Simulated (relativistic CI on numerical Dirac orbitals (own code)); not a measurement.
```
atom Pr  Z=59  charge=3  electrons=56
nucleus A=141  rms_radius_fm=4.8919
hamiltonian dirac-coulomb  breit=on  qed=on  c_scale=1
orbitals kli  potential=per-configuration
slater_scale 0.9
correlation none
mixing on
configurations
  [Xe] 4f2
  [Kr] 4d9 4f3 5s2 5p6
end
absorption N4,5 T=300 lorentz=0.5 gauss=0.2
crystal_field D4h B20=-860 B40=1800 B44=240 B60=-200 B64=-500
```

Multiplet model: relativistic Dirac–Coulomb–Breit theory, one configuration a step, Slater integrals scaled by 0.9, 300 K, Voigt broadening (Lorentzian 0.5 eV, Gaussian 0.2 eV full widths), computed with a radial Dirac CI code.

The N₄,₅ X-ray absorption spectrum that results, with the strongest transitions as sticks:

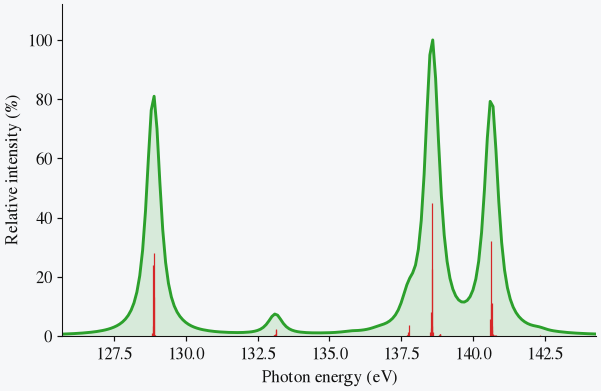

The main maxima lie at 128.9 eV (81), 133.1 eV (7), 138.6 eV (100) and 140.6 eV (79), heights in % of the largest; the centroid is at 135.9 eV. The ground state has S = 0.98.

Known limits: free-ion energies, so absolute edge positions are off by a few eV from solids; core and valence shell share one n, so the strongest features autoionise and are far broader and can lie several eV off in experiment.
